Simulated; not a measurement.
# ClFH4O2W: molecular dynamics

The plan is to follow the molecule's vibrations and see whether its bonds hold. The start is relaxed first. Runs: 100 steps of 0.5 fs under a Langevin thermostat at 3000 K; 40 steps of 2 fs under a Langevin thermostat at 700 K; 100 steps of 1 fs under a Nosé-Hoover thermostat at 1000 K.

Program: an electronic-structure code. Level of theory: RKS PBE/def2-SVP. These are calculated values, not measurements.

### Step 1. The starting structure

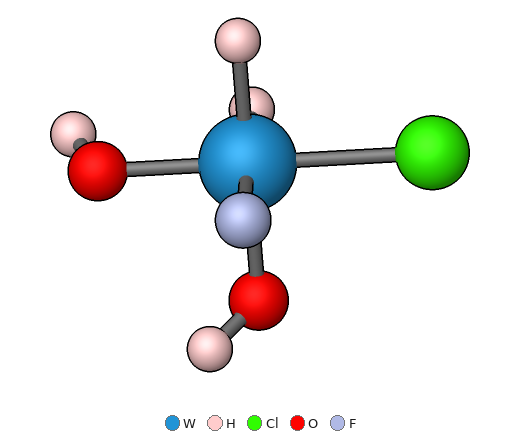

Start, viewed from a chosen angle; tungsten blue, hydrogen pink, chlorine green, oxygen red, fluorine light blue.

Coordinates:

```xyz
9

W     0.0000    0.0000    0.0000
H     0.0000    0.0000    1.7200
Cl    2.3900    0.0000    0.0000
O     0.0000    1.9400    0.0000
H    -0.6343    2.2771   -0.7100
O    -1.9400    0.0000    0.0000
H    -2.2771   -0.1263    0.9437
H     0.0000   -1.7200    0.0000
F     0.0000    0.0000   -1.8500
```

### Step 2. Relaxing the start

File input.yaml:

```yaml
crystal:
  periodic: [false, false, false]
  atoms:
    - { symbol: W, position_ang: [0.0, 0.0, 0.0] }
    - { symbol: H, position_ang: [0.0, 0.0, 1.72] }
    - { symbol: Cl, position_ang: [2.39, 0.0, 0.0] }
    - { symbol: O, position_ang: [0.0, 1.94, 0.0] }
    - { symbol: H, position_ang: [-0.6343, 2.2771, -0.71] }
    - { symbol: O, position_ang: [-1.94, 0.0, 0.0] }
    - { symbol: H, position_ang: [-2.2771, -0.1263, 0.9437] }
    - { symbol: H, position_ang: [0.0, -1.72, 0.0] }
    - { symbol: F, position_ang: [0.0, 0.0, -1.85] }
basis:
  gaussian: { orbitals: def2-SVP }
hamiltonian:
  xc: pbe
relax:
  f_tol: 0.02
  max_steps: 40
```

The run is started by

```bash
dft run input.yaml --threads 2 --pin off --max-ram 3072MiB --backend cpu --events-out ev --progress --plain --runs-dir out
```

Log, cut to the lines that bear on the results:

```text
Warning: RAYON_NUM_THREADS=2 ignored (pool sized by the plan → 2); use --threads N
[...]
Functional definition: PBE
[...]
1168 factors; their error is unknown
[...]
mean field -21205.79381236 eV, -779.2985488008 hartree, gradient 1.8e-5 eV, S^2 0.000000; 0 other end points of the search recorded, 0 dependent functions left out
[...]
reference -21205.79388252 eV, -779.2985513794 hartree; 30, 30 occupied and 82, 82 virtual orbitals, 1168 factors
relax step   1: F+E_penalty+E_count = -21205.79381236 eV  Δ(F+E_penalty+E_count) = +0.000e0 eV  max|allowed force component| = 2.024e0 eV/Å  Δτ_max = 0.0000 Å  (34 SCF iters, accepted)
[...]
relax step   5: F+E_penalty+E_count = -21207.33865368 eV  Δ(F+E_penalty+E_count) = -1.798e-1 eV  max|allowed force component| = 2.022e0 eV/Å  Δτ_max = 0.1950 Å  (39 SCF iters, accepted)
[...]
relax step   9: F+E_penalty+E_count = -21207.85607178 eV  Δ(F+E_penalty+E_count) = -7.762e-2 eV  max|allowed force component| = 9.902e-1 eV/Å  Δτ_max = 0.1948 Å  (39 SCF iters, accepted)
[...]
relax step  13: F+E_penalty+E_count = -21207.93784201 eV  Δ(F+E_penalty+E_count) = -6.721e-3 eV  max|allowed force component| = 1.464e-1 eV/Å  Δτ_max = 0.0540 Å  (33 SCF iters, accepted)
[...]
relax step  16: F+E_penalty+E_count = -21207.96599411 eV  Δ(F+E_penalty+E_count) = -1.304e-2 eV  max|allowed force component| = 3.480e-1 eV/Å  Δτ_max = 0.0404 Å  (34 SCF iters, accepted)
[...]
relax step  17: F+E_penalty+E_count = -21207.99776861 eV  Δ(F+E_penalty+E_count) = -3.177e-2 eV  max|allowed force component| = 3.634e-1 eV/Å  Δτ_max = 0.1333 Å  (38 SCF iters, accepted)
[...]
1168 factors; their error is unknown
mean field -21207.99774584 eV, -779.3795418624 hartree, gradient 2.4e-5 eV, S^2 0.000000; 0 other end points of the search recorded, 0 dependent functions left out
```

### Step 3. The output, continued: start relaxed

The log, continued, cut to the lines that bear on the results:

```text
[...]
reference -21207.99781570 eV, -779.3795444298 hartree; 30, 30 occupied and 82, 82 virtual orbitals, 1168 factors
relax step  18: F+E_penalty+E_count = -21207.99774584 eV  Δ(F+E_penalty+E_count) = +2.277e-5 eV  max|allowed force component| = 1.141e0 eV/Å  Δτ_max = 0.1968 Å  (38 SCF iters, rejected (line search))
[...]
relax step  21: F+E_penalty+E_count = -21208.03339525 eV  Δ(F+E_penalty+E_count) = -1.667e-3 eV  max|allowed force component| = 5.846e-1 eV/Å  Δτ_max = 0.1464 Å  (32 SCF iters, accepted)
[...]
relax step  24: F+E_penalty+E_count = -21208.04450812 eV  Δ(F+E_penalty+E_count) = -9.024e-4 eV  max|allowed force component| = 5.553e-2 eV/Å  Δτ_max = 0.0215 Å  (34 SCF iters, accepted)
[...]
relax step  27: F+E_penalty+E_count = -21208.04626253 eV  Δ(F+E_penalty+E_count) = -2.143e-4 eV  max|allowed force component| = 2.605e-2 eV/Å  Δτ_max = 0.0159 Å  (34 SCF iters, accepted)
[...]
Total energy: -21208.04657659 eV, -779.3813363595 hartree
Atom 0 at    -0.073230     0.206442    -0.277721 Å, force     0.001936     0.003528     0.003996 eV/Å
Atom 1 at     0.034500     0.438916     1.408000 Å, force    -0.001164    -0.000781    -0.000614 eV/Å
Atom 2 at     2.226035     0.011296    -0.198816 Å, force     0.000669     0.002002     0.000243 eV/Å
Atom 3 at    -0.113393     2.103412    -0.133146 Å, force     0.000918    -0.003029    -0.002891 eV/Å
Atom 4 at    -0.052550     2.710265     0.627432 Å, force     0.000526     0.002678     0.002623 eV/Å
Atom 5 at    -1.933393    -0.005009    -0.131194 Å, force    -0.001450    -0.003966     0.001063 eV/Å
Atom 6 at    -2.476462    -0.815459    -0.093399 Å, force     0.003080     0.002461     0.000654 eV/Å
Atom 7 at    -0.024008    -1.216242     0.635437 Å, force    -0.003639     0.000601     0.000665 eV/Å
Atom 8 at    -0.048899    -1.062822    -1.732891 Å, force    -0.000876    -0.003495    -0.005738 eV/Å
Dipole moment:    -0.495912     0.290637     0.248368 e Å
```

It took 91 s on 2 threads of Intel Xeon Platinum 8259CL at 2.50GHz (Skylake/Cascade Lake), shared host; peak memory 0.18 GiB.

Step by step, one in 2:

```
step  energy from step 1 (eV)  largest force component (eV/Å)
   1                   0.0000                          2.0242
   3                  -1.1121                          1.5436
   5                  -1.5448                          2.0219
   7                  -1.8869                          0.6612
   9                  -2.0623                          0.9902
  11                  -2.1279                          0.3424
  13                  -2.1440                          0.1464
  15                  -2.1591                          0.3936
  17                  -2.2040                          0.3634
  19                  -2.2238                          0.2626
  21                  -2.2396                          0.5846
  23                  -2.2498                          0.0719
  25                  -2.2515                          0.0539
  27                  -2.2525                          0.0261
  29                  -2.2527                          0.0206
  31                  -2.2527                          0.0057
```

Step 1 is the start. 1 step was tried and not accepted (18; marked x where the table lists them).

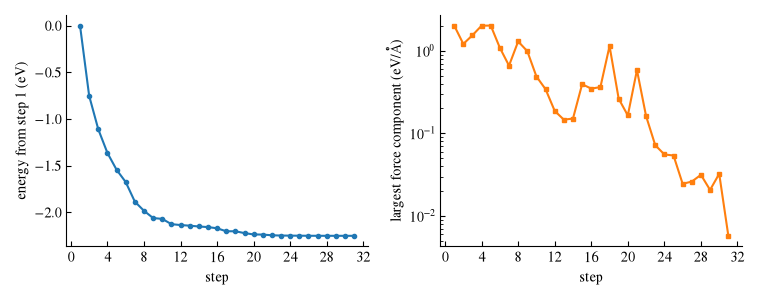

How energy and force went from step to step.

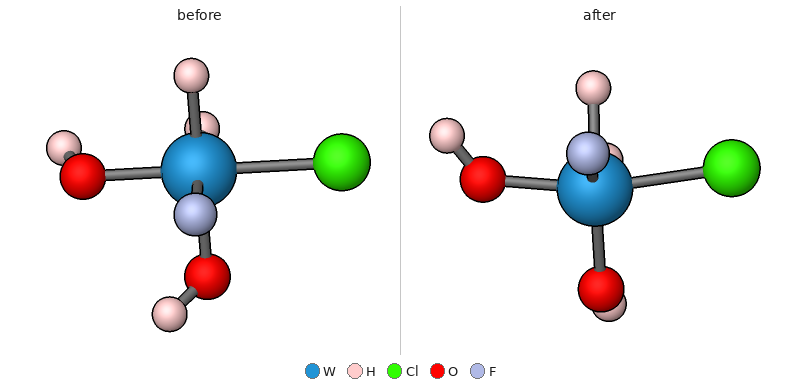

The structure before (left) and after (right), drawn at the same scale.

After: Bond lengths: W1–H2 1.705 Å, W1–Cl3 2.309 Å, W1–O4 1.903 Å, O4–H5 0.975 Å, W1–O6 1.878 Å, O6–H7 0.976 Å, W1–H8 1.691 Å, W1–F9 1.931 Å. Angles (14 of 17 angles, heavy atoms first): Cl3–W1–O4 95.9°, Cl3–W1–O6 167.0°, Cl3–W1–F9 87.6°, O4–W1–O6 94.9°, O4–W1–F9 135.5°, O6–W1–F9 89.8°, H2–W1–Cl3 85.1°, H2–W1–O4 77.9°, H2–W1–O6 90.0°, H2–W1–F9 146.5°, Cl3–W1–H8 83.2°, O4–W1–H8 143.0°, O6–W1–H8 83.8°, H8–W1–F9 81.6°.

### Step 4. Run 1

100 steps of 0.5 fs under a Langevin thermostat at 3000 K, from the relaxed start.

File input.yaml:

```yaml
crystal:
  periodic: [false, false, false]
  atoms:
    - { symbol: W, position_ang: [-0.07323, 0.206442, -0.277721] }
    - { symbol: H, position_ang: [0.0345, 0.438916, 1.408] }
    - { symbol: Cl, position_ang: [2.226035, 0.011296, -0.198816] }
    - { symbol: O, position_ang: [-0.113393, 2.103412, -0.133146] }
    - { symbol: H, position_ang: [-0.05255, 2.710265, 0.627432] }
    - { symbol: O, position_ang: [-1.933393, -0.005009, -0.131194] }
    - { symbol: H, position_ang: [-2.476462, -0.815459, -0.093399] }
    - { symbol: H, position_ang: [-0.024008, -1.216242, 0.635437] }
    - { symbol: F, position_ang: [-0.048899, -1.062822, -1.732891] }
basis:
  gaussian: { orbitals: def2-SVP }
hamiltonian:
  xc: pbe
md:
  timestep: 0.5
  n_steps: 100
  ensemble: nvt_langevin
  temperature: 3000.0
  initial_velocities: maxwell_boltzmann
  seed: 214540
  friction: 0.02
```

The run is started by

```bash
dft run input.yaml --threads 2 --pin off --max-ram 3072MiB --backend cpu --events-out ev --progress --plain --runs-dir out
```

Log, cut to the lines that bear on the results:

```text
Warning: RAYON_NUM_THREADS=2 ignored (pool sized by the plan → 2); use --threads N
[...]
[... 1 set-up line as earlier in the session ...]
[...]
1168 factors; their error is unknown
[...]
mean field -21208.04651979 eV, -779.3813342722 hartree, gradient 5.6e-5 eV, S^2 0.000000; 0 other end points of the search recorded, 0 dependent functions left out
[...]
reference -21208.04658960 eV, -779.3813368376 hartree; 30, 30 occupied and 82, 82 virtual orbitals, 1168 factors
md step     0: t =     0.00 fs  T =  2666.7 K  F+E_penalty+E_count = -21208.04651979 eV  E_kin = 3.102240 eV  (32 SCF iters)
[...]
md step    12: t =     6.00 fs  T =  2173.3 K  F+E_penalty+E_count = -21207.35743941 eV  E_kin = 2.528293 eV  (35 SCF iters)
[...]
md step    24: t =    12.00 fs  T =   981.7 K  F+E_penalty+E_count = -21206.32542595 eV  E_kin = 1.142036 eV  (33 SCF iters)
[...]
md step    36: t =    18.00 fs  T =  1947.7 K  F+E_penalty+E_count = -21207.03720342 eV  E_kin = 2.265813 eV  (35 SCF iters)
[...]
md step    48: t =    24.00 fs  T =  2144.3 K  F+E_penalty+E_count = -21206.93539739 eV  E_kin = 2.494546 eV  (35 SCF iters)
md step    49: t =    24.50 fs  T =  2134.8 K  F+E_penalty+E_count = -21207.08575946 eV  E_kin = 2.483553 eV  (35 SCF iters)
```

### Step 5. The output, continued: dynamics from the start

The log, continued, cut to the lines that bear on the results:

```text
md step    50: t =    25.00 fs  T =  2070.8 K  F+E_penalty+E_count = -21207.14337720 eV  E_kin = 2.409030 eV  (34 SCF iters)
[...]
md step    62: t =    31.00 fs  T =  1316.1 K  F+E_penalty+E_count = -21206.30699685 eV  E_kin = 1.531061 eV  (34 SCF iters)
[...]
md step    74: t =    37.00 fs  T =  1719.7 K  F+E_penalty+E_count = -21206.02450249 eV  E_kin = 2.000564 eV  (34 SCF iters)
[...]
md step    86: t =    43.00 fs  T =  2094.6 K  F+E_penalty+E_count = -21206.05309365 eV  E_kin = 2.436724 eV  (35 SCF iters)
[...]
md step    98: t =    49.00 fs  T =  1369.6 K  F+E_penalty+E_count = -21206.33091220 eV  E_kin = 1.593283 eV  (34 SCF iters)
[...]
md step    99: t =    49.50 fs  T =  1491.4 K  F+E_penalty+E_count = -21206.35273881 eV  E_kin = 1.734963 eV  (34 SCF iters)
[...]
md step   100: t =    50.00 fs  T =  1336.3 K  F+E_penalty+E_count = -21206.38744945 eV  E_kin = 1.554570 eV  (35 SCF iters)
Total energy: -21206.38751918 eV, -779.3203671243 hartree
Atom 0 at     0.057646     0.035017    -0.331464 Å, force     1.229933     2.000454    -0.340444 eV/Å
Atom 1 at     0.504395     0.330717     1.363788 Å, force    -0.672323    -0.562749    -0.702160 eV/Å
Atom 2 at     2.447477     0.087601    -0.288878 Å, force     0.158592    -0.598671    -0.147684 eV/Å
Atom 3 at     0.464714     1.931683    -0.512022 Å, force    -1.355013     1.639566    -1.419241 eV/Å
Atom 4 at     0.529209     2.800913    -1.099217 Å, force     0.030035    -2.613731     1.722398 eV/Å
Atom 5 at    -1.753334    -0.458273     0.088168 Å, force    -0.100645     2.429299    -0.050546 eV/Å
Atom 6 at    -2.234588     0.450686     0.153944 Å, force     0.413358    -1.723642     0.108143 eV/Å
Atom 7 at     0.491996    -1.385523     0.396972 Å, force     0.419834    -0.443998     0.707398 eV/Å
Atom 8 at     0.168384    -1.175169    -1.781458 Å, force    -0.123770    -0.126526     0.122136 eV/Å
Dipole moment:    -0.745632     0.871379    -0.222116 e Å
```

Run time: 4.3 min. Hardware: 2 threads of Intel Xeon Platinum 8259CL at 2.50GHz (Skylake/Cascade Lake), shared host; peak memory 0.18 GiB.

### Step 6. The trajectory

One step in 4; energies are changes from step 0:

```
time (fs)  T (K)  potential energy change (meV/atom)
      0.0   2667                                 0.0
      2.0   1555                                76.6
      4.0   1588                                98.4
      6.0   2173                                76.6
      8.0   1756                               122.0
     10.0   1901                                95.4
     12.0    982                               191.2
     14.0   1749                               147.8
     16.0   1775                               122.0
     18.0   1948                               112.1
     20.0   1931                               154.9
     22.0   1940                               185.6
     24.0   2144                               123.5
     26.0   2061                               116.1
     28.0   1440                               130.6
     30.0   1357                               168.9
     32.0   1673                               190.1
     34.0   2130                               150.9
     36.0   1962                               190.0
     38.0   1862                               219.9
     40.0   1682                               244.2
     42.0   1738                               237.3
     44.0   2363                               206.4
     46.0   1684                               241.4
     48.0   1806                               195.6
     50.0   1336                               184.3
```

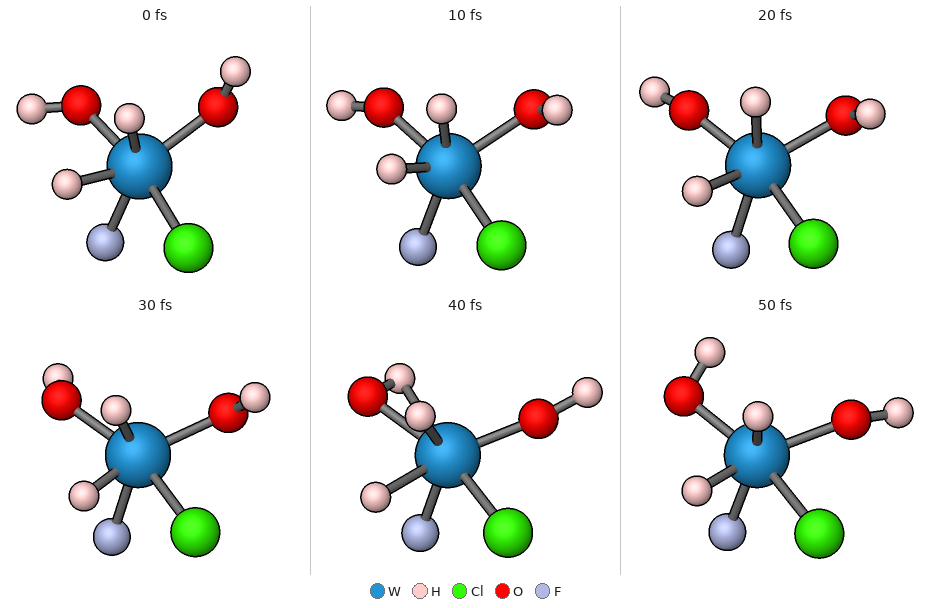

Six frames of the run, seen from a chosen angle. Sticks join atoms within a bonding distance in each frame.

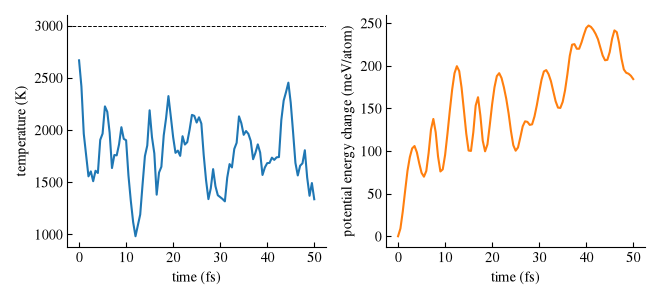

Traces against time; each panel has its own scale. The dashed line is the set temperature.

### Step 7. Positions and forces

Positions (Å) and forces (eV/Å):

```xyz
9
time_fs=6.0 T=2173 dE=0.6891
W    -0.084    0.197   -0.278    0.060   -0.560    1.757
H    -0.145    0.515    1.365    0.332    0.262    0.438
Cl    2.212    0.051   -0.206    0.196    0.101    0.013
O    -0.061    2.155   -0.148   -0.517   -2.113   -1.709
H     0.372    2.614    0.557    0.544    0.840    1.279
O    -1.900   -0.109   -0.023    0.962    1.477   -0.446
H    -2.522   -0.798   -0.169   -1.254   -1.509   -0.125
H     0.080   -1.139    1.067   -0.058    1.056   -2.045
F    -0.014   -1.073   -1.801   -0.266    0.447    0.837
9
time_fs=12.5 T=1087 dE=1.7953
W    -0.086    0.171   -0.277   -0.248    3.375   -2.400
H    -0.171    0.610    1.350    0.277    0.091    0.459
Cl    2.217    0.085   -0.214    0.647    0.099    0.079
O     0.015    2.139   -0.179    4.350    0.253    2.082
H     0.969    2.430    0.495   -4.269   -1.018   -2.697
O    -1.844   -0.206    0.045   -2.579   -1.057   -1.150
H    -2.638   -0.772   -0.222    1.292    0.757    0.624
H     0.175   -0.743    0.902    0.949   -2.916    2.176
F     0.061   -1.085   -1.812   -0.419    0.415    0.826
9
time_fs=19.0 T=2324 dE=0.9694
W    -0.072    0.149   -0.285    1.861   -0.532    2.671
H    -0.041    0.677    1.545    0.195   -0.713   -1.633
Cl    2.244    0.087   -0.218    0.684    0.363   -0.131
O     0.076    2.100   -0.283    0.911   -0.976    0.412
H     0.824    2.386    0.331   -1.107   -0.033   -0.747
O    -1.794   -0.309    0.077   -2.337   -0.163   -0.993
H    -2.710   -0.641   -0.130    1.046    0.162    0.510
H     0.424   -1.139    0.904   -0.710    1.003   -1.314
F     0.155   -1.103   -1.821   -0.542    0.890    1.226
9
time_fs=25.0 T=2071 dE=0.9031
W    -0.041    0.133   -0.293    0.240   -2.186    0.189
H    -0.034    0.446    1.439    0.358   -0.214   -0.520
Cl    2.241    0.098   -0.253    1.601    0.520    0.049
O     0.163    2.043   -0.389   -0.426   -0.851    0.522
H     0.766    2.362    0.310    0.190    0.556   -0.071
O    -1.779   -0.423    0.094    1.858    0.632    0.167
H    -2.640   -0.465   -0.260   -2.305   -0.310   -0.705
H     0.565   -1.351    0.553   -0.885    1.325   -0.305
F     0.205   -1.098   -1.796   -0.631    0.528    0.674
9
time_fs=31.0 T=1316 dE=1.7395
W    -0.014    0.116   -0.297   -3.147    1.937   -3.105
H    -0.043    0.082    1.379    0.471    0.104    0.509
Cl    2.255    0.113   -0.299    1.780    0.163    0.485
O     0.239    2.021   -0.455    1.426    1.849    3.762
H     0.808    2.604    0.301   -1.785   -1.939   -2.977
O    -1.813   -0.480    0.126   -1.740    1.557   -2.256
H    -2.648   -0.167   -0.461    2.409   -0.952    1.715
H     0.438   -1.245    0.225    1.283   -2.774    2.206
F     0.216   -1.090   -1.763   -0.696    0.055   -0.340
9
time_fs=37.5 T=1782 dE=2.0279
W     0.017    0.098   -0.310   -0.148   -2.603    3.847
H     0.108   -0.076    1.565    0.017    0.720   -1.876
Cl    2.317    0.123   -0.310    1.024   -0.255    0.405
O     0.350    1.977   -0.467   -3.355   -5.046   -1.452
H     0.598    2.795   -0.201    1.933    4.460    1.641
O    -1.855   -0.523    0.147    1.992    1.716   -1.282
H    -2.297    0.132   -0.474   -0.362   -0.539    0.476
H     0.520   -1.565    0.456   -0.608    1.807   -0.669
F     0.213   -1.094   -1.738   -0.494   -0.261   -1.090
9
time_fs=44.0 T=2363 dE=1.8577
W     0.041    0.065   -0.319   -0.447   -0.078   -1.647
H     0.254    0.107    1.223    0.364    0.025    2.856
Cl    2.381    0.109   -0.303    0.542   -0.670    0.247
O     0.431    1.920   -0.492   -1.937    1.007   -0.296
H     0.478    2.890   -0.694    0.421   -0.998    0.420
O    -1.823   -0.496    0.128    2.717   -0.155   -0.023
H    -2.115    0.342   -0.235   -1.603    1.398   -0.432
H     0.436   -1.448    0.421    0.080    0.441    0.031
F     0.179   -1.117   -1.746   -0.136   -0.970   -1.156
9
time_fs=50.0 T=1336 dE=1.6591
W     0.058    0.035   -0.332    1.230    2.001   -0.340
H     0.504    0.331    1.364   -0.672   -0.563   -0.702
Cl    2.447    0.088   -0.289    0.159   -0.599   -0.148
O     0.465    1.932   -0.512   -1.355    1.640   -1.419
H     0.529    2.801   -1.099    0.030   -2.614    1.722
O    -1.753   -0.458    0.088   -0.101    2.429   -0.051
H    -2.235    0.451    0.154    0.413   -1.724    0.108
H     0.492   -1.385    0.397    0.420   -0.444    0.707
F     0.168   -1.175   -1.782   -0.124   -0.127    0.122
```

Reading of run 1. Against a set 3000 K the second half averages 1756 K with a spread of 281 K; 190 meV/atom has gone into potential energy, and a thermostat that acts over some 50 fs has not made it up in 50 fs. The bonding pattern survives the run.

### Step 8. Run 2

40 steps of 2 fs under a Langevin thermostat at 700 K, from the relaxed start.

Changes to input.yaml since step 4:

```diff
@@ -17,8 +17,8 @@
 md:
-  timestep: 0.5
-  n_steps: 100
+  timestep: 2.0
+  n_steps: 40
   ensemble: nvt_langevin
-  temperature: 3000.0
+  temperature: 700.0
   initial_velocities: maxwell_boltzmann
-  seed: 214540
-  friction: 0.02
+  seed: 626718
+  friction: 0.001
```

The run is started by

```bash
dft run input.yaml --threads 2 --pin off --max-ram 3072MiB --backend cpu --events-out ev --progress --plain --runs-dir out
```

Log, cut to the lines that bear on the results:

```text
Warning: RAYON_NUM_THREADS=2 ignored (pool sized by the plan → 2); use --threads N
[...]
[... 1 set-up line as earlier in the session ...]
[...]
1168 factors; their error is unknown
[...]
mean field -21208.04651979 eV, -779.3813342722 hartree, gradient 5.6e-5 eV, S^2 0.000000; 0 other end points of the search recorded, 0 dependent functions left out
[...]
reference -21208.04658960 eV, -779.3813368376 hartree; 30, 30 occupied and 82, 82 virtual orbitals, 1168 factors
md step     0: t =     0.00 fs  T =   622.2 K  F+E_penalty+E_count = -21208.04651979 eV  E_kin = 0.723856 eV  (32 SCF iters)
[...]
md step    10: t =    20.00 fs  T =   402.3 K  F+E_penalty+E_count = -21207.78389319 eV  E_kin = 0.467997 eV  (40 SCF iters)
[...]
md step    20: t =    40.00 fs  T =   346.0 K  F+E_penalty+E_count = -21207.67956466 eV  E_kin = 0.402569 eV  (34 SCF iters)
[...]
Total energy: -21207.75534291 eV, -779.3706337191 hartree
Atom 0 at    -0.078227     0.165574    -0.246592 Å, force    -0.739630    -1.011425    -3.140371 eV/Å
Atom 1 at     0.088809     0.161770     1.324849 Å, force     0.377923     0.184381     2.238235 eV/Å
Atom 2 at     2.214056     0.419407    -0.492097 Å, force    -0.502773    -0.102633     0.064777 eV/Å
Atom 3 at    -0.629215     1.959072     0.041352 Å, force    -0.402725     0.379093     1.043487 eV/Å
Atom 4 at    -1.037937     2.469952     0.800371 Å, force     0.535581    -0.586569    -0.808164 eV/Å
Atom 5 at    -1.873999    -0.384461     0.178676 Å, force     0.515672     0.806431    -0.033151 eV/Å
Atom 6 at    -2.084740    -1.323589     0.100259 Å, force    -0.172042    -0.591368    -0.079764 eV/Å
Atom 7 at     0.256972    -1.358173     0.479367 Å, force     0.014719     0.348985    -0.066163 eV/Å
Atom 8 at    -0.293452    -1.043511    -1.800686 Å, force     0.373276     0.573106     0.781113 eV/Å
Dipole moment:    -0.356025     0.290200     0.347496 e Å
```

It took 1.9 min on 2 threads of Intel Xeon Platinum 8259CL at 2.50GHz (Skylake/Cascade Lake), shared host; peak memory 0.17 GiB.

(Continued in part 2 of 2.)
